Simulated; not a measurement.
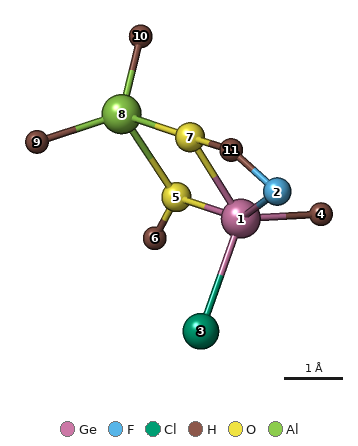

Fig. 1: The input geometry (ball-and-stick view, seen at a tilt; atoms are numbered from 1 in the order of the input). Sticks mark near contacts.

## AlGeH$_{5}$ClO$_{2}$F: molecular dynamics (part 1 of 5)

AlGeH$_{5}$ClO$_{2}$F, computed with RKS B3LYP/def2-SVP.

It belongs to a series of runs on one base structure; here: dynamics from the highest image of the converged band. Figures and captions count atoms from 1; the log counts them from 0 in places.

**Input file**
```yaml
crystal:
  periodic: [false, false, false]
  atoms:
    - { symbol: Ge, position_ang: [0.063205, -0.336371, 0.339741] }
    - { symbol: F, position_ang: [1.351859, 0.434408, 1.815131] }
    - { symbol: Cl, position_ang: [1.218725, 0.360318, -1.33694] }
    - { symbol: H, position_ang: [-1.093085, 0.559407, 0.758013] }
    - { symbol: O, position_ang: [-0.821626, -1.852041, -0.486806] }
    - { symbol: H, position_ang: [-0.94215, -1.888295, -1.445782] }
    - { symbol: O, position_ang: [0.730545, -1.651092, 1.377742] }
    - { symbol: Al, position_ang: [0.034231, -3.187772, 0.62199] }
    - { symbol: H, position_ang: [1.053306, -3.996795, -0.28404] }
    - { symbol: H, position_ang: [-1.037253, -3.893194, 1.548545] }
    - { symbol: H, position_ang: [1.318442, -0.683874, 1.931707] }
basis:
  gaussian: { orbitals: def2-SVP }
hamiltonian:
  xc: b3lyp
md:
  timestep: 0.5
  n_steps: 200
  ensemble: nve
  temperature: 300.0
  initial_velocities: maxwell_boltzmann
  seed: 2632
```

Run as:
```bash
dft run input.yaml --threads 4 --pin off --max-ram 5120MiB --backend cpu --events-out ev --progress --plain --runs-dir out
```

**Log**
```
Engine: dft, aarch64-unknown-linux-gnu
Functional definition: B3LYP
  parameter a0 = 0.2
  parameter ax = 0.72
  parameter ac = 0.81
  exchange = (1 - a0 - ax)*slater_x + ax*b88_x + a0*exact_x
  correlation = (1 - ac)*vwn_rpa_c + ac*lyp_c
1363 factors; integrals over basis functions are off by at most 3.0e-4 eV
mean field evaluation 1: about -82508.8447 eV, gradient 7.4e1 eV
mean field evaluation 2: about -82487.2305 eV, gradient 1.3e2 eV
mean field evaluation 4: about -82517.9306 eV, gradient 8.8e0 eV
mean field evaluation 8: about -82518.0670 eV, gradient 5.8e-1 eV
mean field evaluation 16: about -82518.0677 eV, gradient 2.7e-5 eV
mean field -82518.06772941 eV, -3032.4830563007 hartree, gradient 2.7e-5 eV, S^2 0.000000; 0 other end points of the search recorded, 0 dependent functions left out
the calculation of the forces begins
reference -82518.06801210 eV, -3032.4830666892 hartree; 46, 46 occupied and 89, 89 virtual orbitals, 1363 factors
md step     0: t =     0.00 fs  T =   300.0 K  F+E_penalty+E_count = -82518.06772941 eV  E_kin = 0.349002 eV  conserved = -82517.71872742 eV  (28 SCF iters)
these checks for a lower state are left out or cut short: starts, cluster_reference, orbital_swaps, neighbouring_geometries, increment
1363 factors; integrals over basis functions are off by at most 3.0e-4 eV
mean field -82518.06261992 eV, -3032.4828685302 hartree, gradient 8.6e-5 eV, S^2 0.000000; 0 other end points of the search recorded, 0 dependent functions left out
the calculation of the forces begins
reference -82518.06290228 eV, -3032.4828789069 hartree; 46, 46 occupied and 89, 89 virtual orbitals, 1363 factors
md step     1: t =     0.50 fs  T =   295.6 K  F+E_penalty+E_count = -82518.06261992 eV  E_kin = 0.343919 eV  conserved = -82517.71870131 eV  (28 SCF iters)
[... from here on the SCF iterations and repeated set-up lines of each step are left out, up to the last step ...]
md step     2: t =     1.00 fs  T =   283.6 K  F+E_penalty+E_count = -82518.04845428 eV  E_kin = 0.329894 eV  conserved = -82517.71856001 eV  (28 SCF iters)
md step     3: t =     1.50 fs  T =   265.8 K  F+E_penalty+E_count = -82518.02759909 eV  E_kin = 0.309257 eV  conserved = -82517.71834175 eV  (29 SCF iters)
md step     4: t =     2.00 fs  T =   245.4 K  F+E_penalty+E_count = -82518.00360741 eV  E_kin = 0.285506 eV  conserved = -82517.71810104 eV  (28 SCF iters)
md step     5: t =     2.50 fs  T =   225.6 K  F+E_penalty+E_count = -82517.98035393 eV  E_kin = 0.262462 eV  conserved = -82517.71789189 eV  (28 SCF iters)
md step     6: t =     3.00 fs  T =   209.2 K  F+E_penalty+E_count = -82517.96117239 eV  E_kin = 0.243415 eV  conserved = -82517.71775779 eV  (28 SCF iters)
md step     7: t =     3.50 fs  T =   198.1 K  F+E_penalty+E_count = -82517.94818794 eV  E_kin = 0.230469 eV  conserved = -82517.71771865 eV  (28 SCF iters)
md step     8: t =     4.00 fs  T =   192.8 K  F+E_penalty+E_count = -82517.94201710 eV  E_kin = 0.224251 eV  conserved = -82517.71776578 eV  (29 SCF iters)
md step     9: t =     4.50 fs  T =   192.6 K  F+E_penalty+E_count = -82517.94191732 eV  E_kin = 0.224052 eV  conserved = -82517.71786521 eV  (28 SCF iters)
md step    10: t =     5.00 fs  T =   196.3 K  F+E_penalty+E_count = -82517.94632141 eV  E_kin = 0.228348 eV  conserved = -82517.71797337 eV  (28 SCF iters)
md step    11: t =     5.50 fs  T =   202.4 K  F+E_penalty+E_count = -82517.95350278 eV  E_kin = 0.235442 eV  conserved = -82517.71806083 eV  (28 SCF iters)
md step    12: t =     6.00 fs  T =   209.6 K  F+E_penalty+E_count = -82517.96201315 eV  E_kin = 0.243883 eV  conserved = -82517.71813018 eV  (28 SCF iters)
md step    13: t =     6.50 fs  T =   217.0 K  F+E_penalty+E_count = -82517.97065455 eV  E_kin = 0.252449 eV  conserved = -82517.71820527 eV  (28 SCF iters)
md step    14: t =     7.00 fs  T =   223.3 K  F+E_penalty+E_count = -82517.97811907 eV  E_kin = 0.259813 eV  conserved = -82517.71830602 eV  (28 SCF iters)
md step    15: t =     7.50 fs  T =   227.2 K  F+E_penalty+E_count = -82517.98271935 eV  E_kin = 0.264300 eV  conserved = -82517.71841958 eV  (29 SCF iters)
md step    16: t =     8.00 fs  T =   227.0 K  F+E_penalty+E_count = -82517.98260541 eV  E_kin = 0.264104 eV  conserved = -82517.71850122 eV  (28 SCF iters)
md step    17: t =     8.50 fs  T =   221.7 K  F+E_penalty+E_count = -82517.97643782 eV  E_kin = 0.257932 eV  conserved = -82517.71850586 eV  (28 SCF iters)
md step    18: t =     9.00 fs  T =   211.2 K  F+E_penalty+E_count = -82517.96407982 eV  E_kin = 0.245664 eV  conserved = -82517.71841631 eV  (28 SCF iters)
md step    19: t =     9.50 fs  T =   196.5 K  F+E_penalty+E_count = -82517.94686771 eV  E_kin = 0.228614 eV  conserved = -82517.71825352 eV  (30 SCF iters)
md step    20: t =    10.00 fs  T =   179.9 K  F+E_penalty+E_count = -82517.92730946 eV  E_kin = 0.209247 eV  conserved = -82517.71806203 eV  (31 SCF iters)
md step    21: t =    10.50 fs  T =   163.8 K  F+E_penalty+E_count = -82517.90839466 eV  E_kin = 0.190504 eV  conserved = -82517.71789070 eV  (32 SCF iters)
md step    22: t =    11.00 fs  T =   150.5 K  F+E_penalty+E_count = -82517.89281602 eV  E_kin = 0.175038 eV  conserved = -82517.71777755 eV  (26 SCF iters)
md step    23: t =    11.50 fs  T =   141.5 K  F+E_penalty+E_count = -82517.88235852 eV  E_kin = 0.164618 eV  conserved = -82517.71774092 eV  (25 SCF iters)
md step    24: t =    12.00 fs  T =   137.4 K  F+E_penalty+E_count = -82517.87760495 eV  E_kin = 0.159829 eV  conserved = -82517.71777617 eV  (26 SCF iters)
md step    25: t =    12.50 fs  T =   137.7 K  F+E_penalty+E_count = -82517.87800828 eV  E_kin = 0.160150 eV  conserved = -82517.71785842 eV  (25 SCF iters)
md step    26: t =    13.00 fs  T =   141.3 K  F+E_penalty+E_count = -82517.88229033 eV  E_kin = 0.164341 eV  conserved = -82517.71794957 eV  (32 SCF iters)
md step    27: t =    13.50 fs  T =   147.0 K  F+E_penalty+E_count = -82517.88903429 eV  E_kin = 0.171019 eV  conserved = -82517.71801510 eV  (32 SCF iters)
md step    28: t =    14.00 fs  T =   154.0 K  F+E_penalty+E_count = -82517.89722094 eV  E_kin = 0.179180 eV  conserved = -82517.71804122 eV  (31 SCF iters)
md step    29: t =    14.50 fs  T =   161.9 K  F+E_penalty+E_count = -82517.90642779 eV  E_kin = 0.188381 eV  conserved = -82517.71804723 eV  (32 SCF iters)
md step    30: t =    15.00 fs  T =   170.6 K  F+E_penalty+E_count = -82517.91653154 eV  E_kin = 0.198457 eV  conserved = -82517.71807428 eV  (31 SCF iters)
md step    31: t =    15.50 fs  T =   179.6 K  F+E_penalty+E_count = -82517.92708898 eV  E_kin = 0.208934 eV  conserved = -82517.71815522 eV  (31 SCF iters)
md step    32: t =    16.00 fs  T =   187.9 K  F+E_penalty+E_count = -82517.93686525 eV  E_kin = 0.218583 eV  conserved = -82517.71828229 eV  (29 SCF iters)
md step    33: t =    16.50 fs  T =   193.9 K  F+E_penalty+E_count = -82517.94395616 eV  E_kin = 0.225549 eV  conserved = -82517.71840683 eV  (28 SCF iters)
md step    34: t =    17.00 fs  T =   196.0 K  F+E_penalty+E_count = -82517.94651233 eV  E_kin = 0.228041 eV  conserved = -82517.71847139 eV  (29 SCF iters)
md step    35: t =    17.50 fs  T =   193.6 K  F+E_penalty+E_count = -82517.94360948 eV  E_kin = 0.225165 eV  conserved = -82517.71844446 eV  (29 SCF iters)
md step    36: t =    18.00 fs  T =   186.9 K  F+E_penalty+E_count = -82517.93573309 eV  E_kin = 0.217397 eV  conserved = -82517.71833570 eV  (28 SCF iters)
md step    37: t =    18.50 fs  T =   177.5 K  F+E_penalty+E_count = -82517.92464232 eV  E_kin = 0.206458 eV  conserved = -82517.71818460 eV  (28 SCF iters)
md step    38: t =    19.00 fs  T =   167.4 K  F+E_penalty+E_count = -82517.91275860 eV  E_kin = 0.194719 eV  conserved = -82517.71804008 eV  (28 SCF iters)
md step    39: t =    19.50 fs  T =   158.6 K  F+E_penalty+E_count = -82517.90239660 eV  E_kin = 0.184456 eV  conserved = -82517.71794104 eV  (29 SCF iters)
md step    40: t =    20.00 fs  T =   152.3 K  F+E_penalty+E_count = -82517.89513348 eV  E_kin = 0.177225 eV  conserved = -82517.71790829 eV  (31 SCF iters)
md step    41: t =    20.50 fs  T =   149.2 K  F+E_penalty+E_count = -82517.89147935 eV  E_kin = 0.173539 eV  conserved = -82517.71794065 eV  (28 SCF iters)
md step    42: t =    21.00 fs  T =   148.6 K  F+E_penalty+E_count = -82517.89090700 eV  E_kin = 0.172891 eV  conserved = -82517.71801569 eV  (28 SCF iters)
md step    43: t =    21.50 fs  T =   149.7 K  F+E_penalty+E_count = -82517.89221696 eV  E_kin = 0.174121 eV  conserved = -82517.71809630 eV  (29 SCF iters)
md step    44: t =    22.00 fs  T =   151.3 K  F+E_penalty+E_count = -82517.89412512 eV  E_kin = 0.175981 eV  conserved = -82517.71814434 eV  (28 SCF iters)
md step    45: t =    22.50 fs  T =   152.8 K  F+E_penalty+E_count = -82517.89585302 eV  E_kin = 0.177713 eV  conserved = -82517.71814006 eV  (28 SCF iters)
md step    46: t =    23.00 fs  T =   154.1 K  F+E_penalty+E_count = -82517.89742395 eV  E_kin = 0.179327 eV  conserved = -82517.71809736 eV  (29 SCF iters)
md step    47: t =    23.50 fs  T =   155.9 K  F+E_penalty+E_count = -82517.89944350 eV  E_kin = 0.181386 eV  conserved = -82517.71805777 eV  (28 SCF iters)
md step    48: t =    24.00 fs  T =   158.5 K  F+E_penalty+E_count = -82517.90244822 eV  E_kin = 0.184381 eV  conserved = -82517.71806673 eV  (29 SCF iters)
md step    49: t =    24.50 fs  T =   161.7 K  F+E_penalty+E_count = -82517.90623638 eV  E_kin = 0.188102 eV  conserved = -82517.71813431 eV  (29 SCF iters)
md step    50: t =    25.00 fs  T =   164.6 K  F+E_penalty+E_count = -82517.90970819 eV  E_kin = 0.191479 eV  conserved = -82517.71822907 eV  (28 SCF iters)
md step    51: t =    25.50 fs  T =   165.9 K  F+E_penalty+E_count = -82517.91135319 eV  E_kin = 0.193056 eV  conserved = -82517.71829714 eV  (28 SCF iters)
md step    52: t =    26.00 fs  T =   164.8 K  F+E_penalty+E_count = -82517.91005994 eV  E_kin = 0.191758 eV  conserved = -82517.71830154 eV  (29 SCF iters)
md step    53: t =    26.50 fs  T =   161.1 K  F+E_penalty+E_count = -82517.90569873 eV  E_kin = 0.187460 eV  conserved = -82517.71823923 eV  (29 SCF iters)
md step    54: t =    27.00 fs  T =   155.6 K  F+E_penalty+E_count = -82517.89917627 eV  E_kin = 0.181037 eV  conserved = -82517.71813913 eV  (28 SCF iters)
md step    55: t =    27.50 fs  T =   149.5 K  F+E_penalty+E_count = -82517.89200586 eV  E_kin = 0.173963 eV  conserved = -82517.71804247 eV  (28 SCF iters)
md step    56: t =    28.00 fs  T =   144.1 K  F+E_penalty+E_count = -82517.88567318 eV  E_kin = 0.167689 eV  conserved = -82517.71798424 eV  (28 SCF iters)
md step    57: t =    28.50 fs  T =   140.2 K  F+E_penalty+E_count = -82517.88108406 eV  E_kin = 0.163103 eV  conserved = -82517.71798149 eV  (28 SCF iters)
md step    58: t =    29.00 fs  T =   137.8 K  F+E_penalty+E_count = -82517.87828595 eV  E_kin = 0.160256 eV  conserved = -82517.71803042 eV  (29 SCF iters)
md step    59: t =    29.50 fs  T =   136.2 K  F+E_penalty+E_count = -82517.87653635 eV  E_kin = 0.158431 eV  conserved = -82517.71810538 eV  (28 SCF iters)
md step    60: t =    30.00 fs  T =   134.6 K  F+E_penalty+E_count = -82517.87470771 eV  E_kin = 0.156541 eV  conserved = -82517.71816675 eV  (28 SCF iters)
md step    61: t =    30.50 fs  T =   132.1 K  F+E_penalty+E_count = -82517.87190577 eV  E_kin = 0.153730 eV  conserved = -82517.71817570 eV  (28 SCF iters)
md step    62: t =    31.00 fs  T =   128.9 K  F+E_penalty+E_count = -82517.86806371 eV  E_kin = 0.149949 eV  conserved = -82517.71811456 eV  (31 SCF iters)
md step    63: t =    31.50 fs  T =   125.7 K  F+E_penalty+E_count = -82517.86419279 eV  E_kin = 0.146189 eV  conserved = -82517.71800397 eV  (28 SCF iters)
md step    64: t =    32.00 fs  T =   123.9 K  F+E_penalty+E_count = -82517.86204083 eV  E_kin = 0.144140 eV  conserved = -82517.71790131 eV  (28 SCF iters)
md step    65: t =    32.50 fs  T =   124.9 K  F+E_penalty+E_count = -82517.86320793 eV  E_kin = 0.145337 eV  conserved = -82517.71787097 eV  (28 SCF iters)
md step    66: t =    33.00 fs  T =   129.1 K  F+E_penalty+E_count = -82517.86817193 eV  E_kin = 0.150227 eV  conserved = -82517.71794467 eV  (29 SCF iters)
md step    67: t =    33.50 fs  T =   135.6 K  F+E_penalty+E_count = -82517.87582432 eV  E_kin = 0.157726 eV  conserved = -82517.71809816 eV  (29 SCF iters)
md step    68: t =    34.00 fs  T =   142.3 K  F+E_penalty+E_count = -82517.88383053 eV  E_kin = 0.165561 eV  conserved = -82517.71827000 eV  (29 SCF iters)
md step    69: t =    34.50 fs  T =   147.1 K  F+E_penalty+E_count = -82517.88956998 eV  E_kin = 0.171173 eV  conserved = -82517.71839724 eV  (28 SCF iters)
md step    70: t =    35.00 fs  T =   148.4 K  F+E_penalty+E_count = -82517.89111219 eV  E_kin = 0.172669 eV  conserved = -82517.71844280 eV  (29 SCF iters)
md step    71: t =    35.50 fs  T =   145.6 K  F+E_penalty+E_count = -82517.88779370 eV  E_kin = 0.169389 eV  conserved = -82517.71840433 eV  (28 SCF iters)
md step    72: t =    36.00 fs  T =   139.2 K  F+E_penalty+E_count = -82517.88026948 eV  E_kin = 0.161966 eV  conserved = -82517.71830381 eV  (28 SCF iters)
md step    73: t =    36.50 fs  T =   130.6 K  F+E_penalty+E_count = -82517.87016393 eV  E_kin = 0.151989 eV  conserved = -82517.71817526 eV  (28 SCF iters)
md step    74: t =    37.00 fs  T =   121.6 K  F+E_penalty+E_count = -82517.85951398 eV  E_kin = 0.141458 eV  conserved = -82517.71805632 eV  (28 SCF iters)
md step    75: t =    37.50 fs  T =   113.6 K  F+E_penalty+E_count = -82517.85017807 eV  E_kin = 0.132202 eV  conserved = -82517.71797614 eV  (28 SCF iters)
md step    76: t =    38.00 fs  T =   107.8 K  F+E_penalty+E_count = -82517.84338570 eV  E_kin = 0.125438 eV  conserved = -82517.71794797 eV  (28 SCF iters)
md step    77: t =    38.50 fs  T =   104.5 K  F+E_penalty+E_count = -82517.83956385 eV  E_kin = 0.121603 eV  conserved = -82517.71796043 eV  (28 SCF iters)
md step    78: t =    39.00 fs  T =   103.6 K  F+E_penalty+E_count = -82517.83852029 eV  E_kin = 0.120535 eV  conserved = -82517.71798522 eV  (28 SCF iters)
md step    79: t =    39.50 fs  T =   104.8 K  F+E_penalty+E_count = -82517.83988022 eV  E_kin = 0.121887 eV  conserved = -82517.71799334 eV  (28 SCF iters)
md step    80: t =    40.00 fs  T =   107.9 K  F+E_penalty+E_count = -82517.84350736 eV  E_kin = 0.125529 eV  conserved = -82517.71797876 eV  (28 SCF iters)
md step    81: t =    40.50 fs  T =   113.1 K  F+E_penalty+E_count = -82517.84957812 eV  E_kin = 0.131612 eV  conserved = -82517.71796591 eV  (28 SCF iters)
md step    82: t =    41.00 fs  T =   120.5 K  F+E_penalty+E_count = -82517.85819575 eV  E_kin = 0.140201 eV  conserved = -82517.71799446 eV  (29 SCF iters)
md step    83: t =    41.50 fs  T =   129.6 K  F+E_penalty+E_count = -82517.86880227 eV  E_kin = 0.150718 eV  conserved = -82517.71808429 eV  (28 SCF iters)
md step    84: t =    42.00 fs  T =   139.0 K  F+E_penalty+E_count = -82517.87989464 eV  E_kin = 0.161681 eV  conserved = -82517.71821368 eV  (28 SCF iters)
md step    85: t =    42.50 fs  T =   147.0 K  F+E_penalty+E_count = -82517.88936120 eV  E_kin = 0.171029 eV  conserved = -82517.71833235 eV  (28 SCF iters)
md step    86: t =    43.00 fs  T =   152.0 K  F+E_penalty+E_count = -82517.89526292 eV  E_kin = 0.176871 eV  conserved = -82517.71839182 eV  (28 SCF iters)
md step    87: t =    43.50 fs  T =   153.2 K  F+E_penalty+E_count = -82517.89657255 eV  E_kin = 0.178196 eV  conserved = -82517.71837606 eV  (28 SCF iters)
md step    88: t =    44.00 fs  T =   150.6 K  F+E_penalty+E_count = -82517.89344973 eV  E_kin = 0.175148 eV  conserved = -82517.71830141 eV  (28 SCF iters)
md step    89: t =    44.50 fs  T =   145.1 K  F+E_penalty+E_count = -82517.88700527 eV  E_kin = 0.168802 eV  conserved = -82517.71820293 eV  (29 SCF iters)
md step    90: t =    45.00 fs  T =   138.1 K  F+E_penalty+E_count = -82517.87876819 eV  E_kin = 0.160654 eV  conserved = -82517.71811429 eV  (28 SCF iters)
md step    91: t =    45.50 fs  T =   130.7 K  F+E_penalty+E_count = -82517.87014983 eV  E_kin = 0.152093 eV  conserved = -82517.71805678 eV  (28 SCF iters)
md step    92: t =    46.00 fs  T =   123.8 K  F+E_penalty+E_count = -82517.86210066 eV  E_kin = 0.144068 eV  conserved = -82517.71803286 eV  (28 SCF iters)
md step    93: t =    46.50 fs  T =   117.8 K  F+E_penalty+E_count = -82517.85504898 eV  E_kin = 0.137019 eV  conserved = -82517.71802971 eV  (29 SCF iters)
md step    94: t =    47.00 fs  T =   112.7 K  F+E_penalty+E_count = -82517.84909720 eV  E_kin = 0.131073 eV  conserved = -82517.71802377 eV  (28 SCF iters)
md step    95: t =    47.50 fs  T =   108.6 K  F+E_penalty+E_count = -82517.84438752 eV  E_kin = 0.126396 eV  conserved = -82517.71799161 eV  (28 SCF iters)
md step    96: t =    48.00 fs  T =   106.2 K  F+E_penalty+E_count = -82517.84146419 eV  E_kin = 0.123540 eV  conserved = -82517.71792402 eV  (28 SCF iters)
md step    97: t =    48.50 fs  T =   106.2 K  F+E_penalty+E_count = -82517.84140248 eV  E_kin = 0.123563 eV  conserved = -82517.71783915 eV  (28 SCF iters)
md step    98: t =    49.00 fs  T =   109.8 K  F+E_penalty+E_count = -82517.84550783 eV  E_kin = 0.127723 eV  conserved = -82517.71778517 eV  (28 SCF iters)
md step    99: t =    49.50 fs  T =   117.6 K  F+E_penalty+E_count = -82517.85458692 eV  E_kin = 0.136772 eV  conserved = -82517.71781474 eV  (28 SCF iters)
md step   100: t =    50.00 fs  T =   129.1 K  F+E_penalty+E_count = -82517.86814906 eV  E_kin = 0.150198 eV  conserved = -82517.71795150 eV  (28 SCF iters)
md step   101: t =    50.50 fs  T =   142.6 K  F+E_penalty+E_count = -82517.88407061 eV  E_kin = 0.165907 eV  conserved = -82517.71816349 eV  (29 SCF iters)
md step   102: t =    51.00 fs  T =   155.3 K  F+E_penalty+E_count = -82517.89907331 eV  E_kin = 0.180694 eV  conserved = -82517.71837883 eV  (28 SCF iters)
md step   103: t =    51.50 fs  T =   164.4 K  F+E_penalty+E_count = -82517.90982139 eV  E_kin = 0.191297 eV  conserved = -82517.71852392 eV  (28 SCF iters)
md step   104: t =    52.00 fs  T =   168.1 K  F+E_penalty+E_count = -82517.91406038 eV  E_kin = 0.195503 eV  conserved = -82517.71855787 eV  (28 SCF iters)
md step   105: t =    52.50 fs  T =   165.7 K  F+E_penalty+E_count = -82517.91126097 eV  E_kin = 0.192777 eV  conserved = -82517.71848440 eV  (29 SCF iters)
md step   106: t =    53.00 fs  T =   158.4 K  F+E_penalty+E_count = -82517.90258811 eV  E_kin = 0.184250 eV  conserved = -82517.71833817 eV  (28 SCF iters)
md step   107: t =    53.50 fs  T =   148.0 K  F+E_penalty+E_count = -82517.89036751 eV  E_kin = 0.172202 eV  conserved = -82517.71816535 eV  (32 SCF iters)
md step   108: t =    54.00 fs  T =   137.0 K  F+E_penalty+E_count = -82517.87734759 eV  E_kin = 0.159338 eV  conserved = -82517.71800943 eV  (31 SCF iters)
md step   109: t =    54.50 fs  T =   127.3 K  F+E_penalty+E_count = -82517.86600791 eV  E_kin = 0.148108 eV  conserved = -82517.71789949 eV  (31 SCF iters)
md step   110: t =    55.00 fs  T =   120.5 K  F+E_penalty+E_count = -82517.85808474 eV  E_kin = 0.140237 eV  conserved = -82517.71784823 eV  (31 SCF iters)
md step   111: t =    55.50 fs  T =   117.4 K  F+E_penalty+E_count = -82517.85438635 eV  E_kin = 0.136539 eV  conserved = -82517.71784771 eV  (31 SCF iters)
md step   112: t =    56.00 fs  T =   117.8 K  F+E_penalty+E_count = -82517.85492386 eV  E_kin = 0.137049 eV  conserved = -82517.71787466 eV  (31 SCF iters)
```

A run of the B3LYP/def2-SVP dynamics calculation behind this (11 atoms in its input) took 8.4 min (wall time) on 4 threads of Arm Neoverse V2, with a peak memory of 0.39 GiB. The host was shared with other jobs. The program was a development build.
